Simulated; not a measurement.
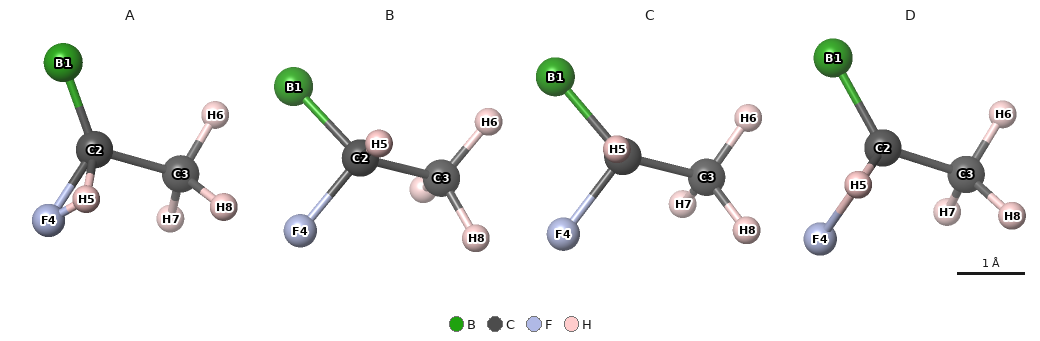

4 geometries from one relaxation of C2H4BF, in shuffled order. The picture is a ball-and-stick view, seen from a free direction.



Method: RKS PBE-D4/def2-SVP. Settings: force threshold 0.03 eV/Å; at most 250 steps.

> Order the frames from highest to lowest energy.

A, D, C, B. They are steps 0, 3, 7, 16, at +990.0 kJ/mol, +238.3 kJ/mol, +40.9 kJ/mol relative to the last. The largest move after the best rigid fit is that of H5, 1.12 Å. By element the largest moves are H 1.12 Å, B 0.73 Å, F 0.31 Å, C 0.29 Å. Among the contacts that change: F4–H5 0.706 → 2.065 Å, B1–C2 1.398 → 1.593 Å, C2–F4 1.357 → 1.423 Å, C2–H5 1.060 → 1.117 Å. Bonds break: F4–H5 (0.71 → 2.06 Å). Among the angles between lasting bonds that change: F4–C2–H5 31.0° → 108.2°, B1–C2–F4 122.8° → 96.8°, B1–C2–H5 125.0° → 112.6°. Over 16 geometry steps the energy falls by 990.0 kJ/mol. The largest force component goes from 33 to 0.027 eV/Å. Cost: 20 s on 2 threads of Arm Neoverse V1, with other jobs on the host.
